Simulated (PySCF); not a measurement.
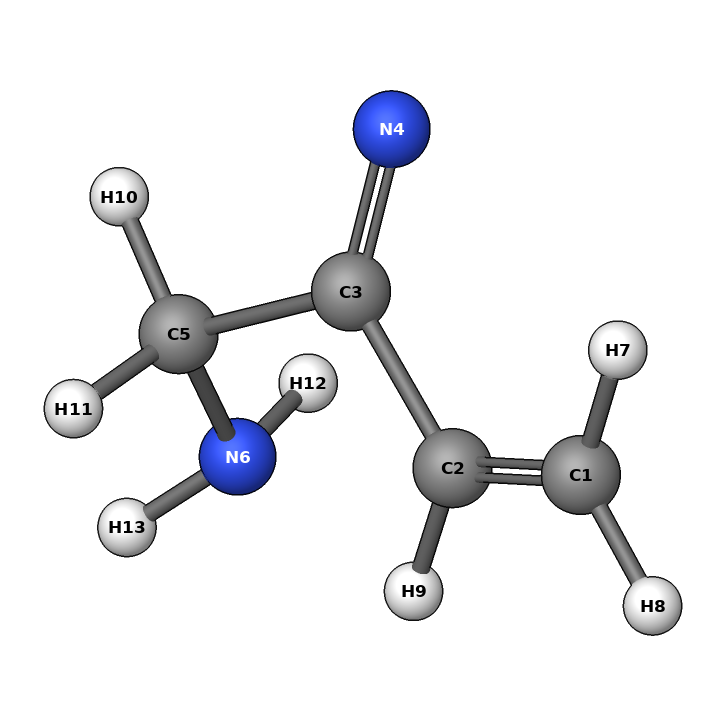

The questions are on Mulliken spin populations. The species is neutral and a spin doublet. The computed structure is the end point of a GFN2-xTB optimisation. No frequency run is at hand to confirm it as a minimum. Properties computed with UKS B3LYP, pcH-1 on C H N, non-relativistic (PySCF 2.14.0).

> Which atom carries the largest spin population?

N4 (0.95 e).

> Which atom has the lowest spin population?

C3 (−0.15 e); a negative value comes from spin polarisation.

List the Mulliken spin populations.

```tsv
atom	value (e)
C1	−0.04
C2	0.12
C3	−0.15
N4	0.95
C5	0.11
N6	0.01
H7	0.01
H8	0.00
H9	0.00
H10	0.00
H11	0.00
H12	0.00
H13	0.01
```

Mulliken values depend strongly on the basis set.

Timing: the PySCF run behind this (13 atoms in its input) needed 32 s of wall time on one thread of Arm Neoverse V1, with a peak memory of 0.84 GiB. The host was shared with other jobs, which can slow a run.
